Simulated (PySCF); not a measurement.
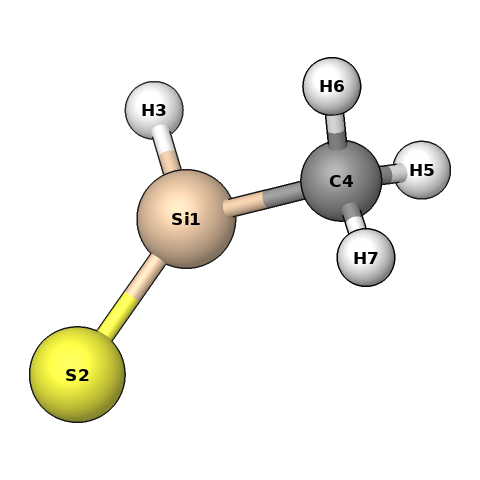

Computed geometry: PBE0-D4/def2-TZVP optimisation. No frequency run is at hand to confirm it as a minimum.

Q: What is the geometry at Si1?

A: Si1 has 3 neighbours (S2 at 1.94, H3 at 1.49, C4 at 1.85 Å); the arrangement is trigonal planar.

Q: What is the geometry at C4?

A: C4 has 4 neighbours (Si1 at 1.85, H5 at 1.09, H6 at 1.09, H7 at 1.09 Å); the arrangement is tetrahedral.

The PBE0-D4/def2-TZVP relaxation behind this (7 atoms in its input) took 24 s (wall time) on 4 threads of Arm Neoverse V2. The host was shared with other jobs, which can slow a run.
